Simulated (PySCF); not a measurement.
CH$_{6}$FO$_{3}$Si$_{3}$ (SMILES [CH2][Si]1(F)O[SiH2]O[SiH2]O1) (doublet)

```xyz
14

C     2.6522   -0.0934    0.0210
Si    0.9533   -0.3050    0.6979
F     0.9791   -0.8888    2.1912
O     0.0832   -1.3561   -0.1729
Si   -1.3765   -1.2044   -0.8777
O    -1.9150    0.3106   -0.6374
Si   -1.2900    1.5506    0.2082
O     0.1623    1.1045    0.7923
H     2.8537    0.2477   -0.9769
H     3.5137   -0.3146    0.6214
H    -2.2785   -2.1082   -0.1855
H    -1.1517   -1.3478   -2.3070
H    -1.0287    2.6160   -0.7455
H    -2.1575    1.7884    1.3487
```

Geometry: GFN2-xTB.

All numbers below come from UKS B3LYP, pcH-1 on C F H O Si, non-relativistic, mean-field spin-orbit, GIAO in PySCF.

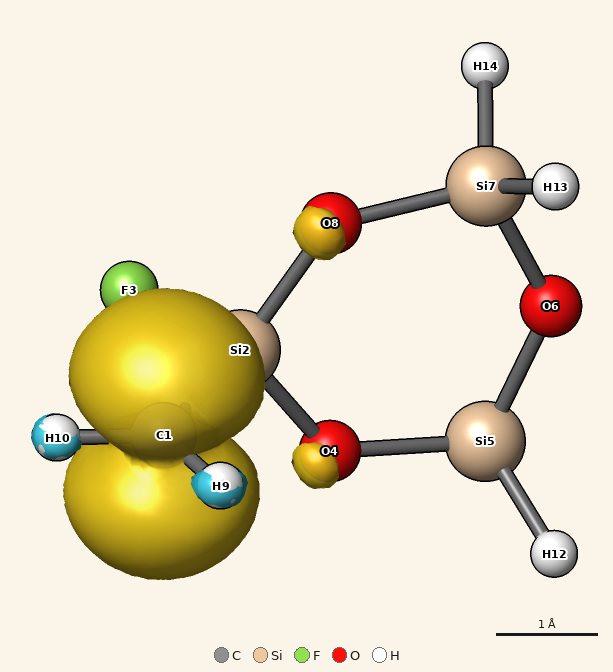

Figure 1. Isosurfaces of the spin density (α minus β) at +0.03 (yellow) and −0.03 e/Å³ (cyan), seen at a tilt.

Which atoms carry the spin?

Answer. The unpaired spin (1 electron) lies mostly on C1 (about 0.8) and Si2 (about 0.1), in electrons by Hirshfeld's partition.

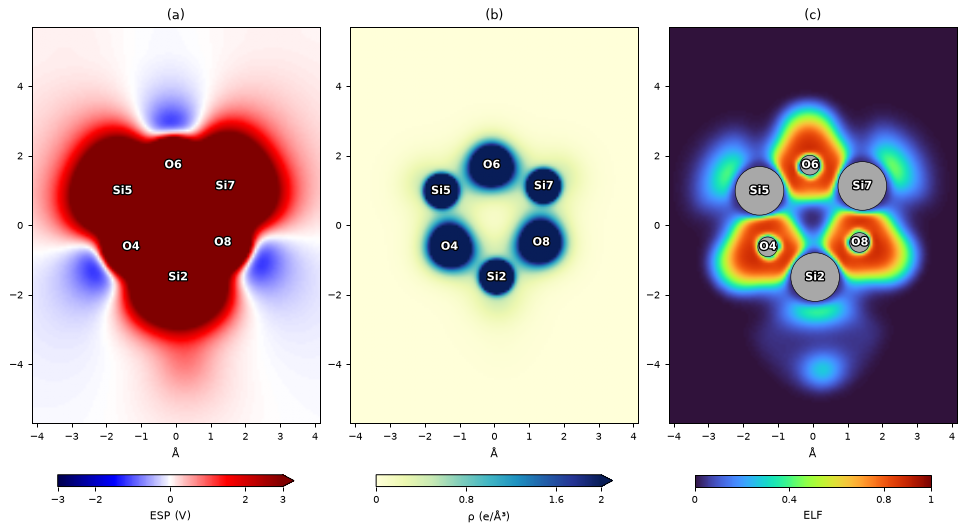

Figure 2. (a) molecular electrostatic potential; (b) total electron density; (c) ELF on the plane of atoms O4, Si5 and O6. Grey discs cover the atomic cores in the ELF map.

Describe what can be read from this map.

Answer.
- The section cuts through Si and O sites.
- Si–O (1.62 Å): ρ at the midpoint is about 1.2 e/Å³; the ELF peaks at about 0.85 between the atoms; a short, strongly polar bond.
- The ELF also peaks beside O4, O8 and O6, away from the bonds: non-bonding electrons, paired or unpaired.
- In this plane, outside the dense part of the molecule, the potential is most negative (−1.2 V) near O4 and O8.

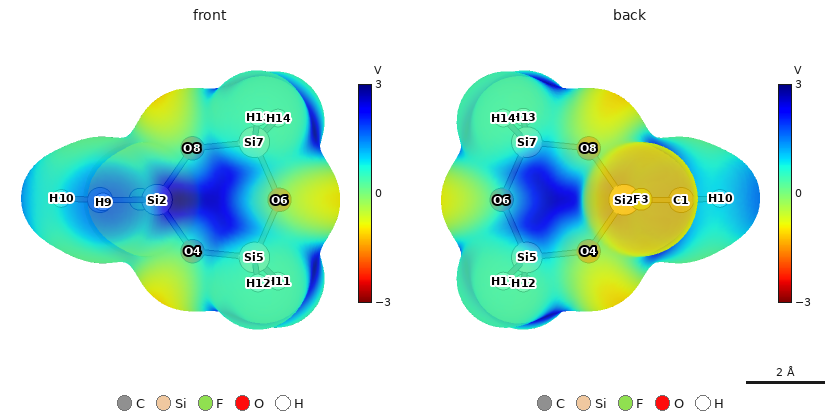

Figure 3. The molecular electrostatic potential painted on the density surface at 0.004 e/bohr³, seen from the front and from behind; red is negative and blue positive.

Describe the electrostatic potential map.

Answer. The most negative region (about −1.2 V) lies over F3, the most positive (about +2.7 V) over Si2, Si5 and Si7.

Cost: the PySCF run behind this (14 atoms in its input) needed 1.7 min of wall time on one thread of Arm Neoverse V2, with a peak memory of 1 GiB. The host was shared, so the time is rough.
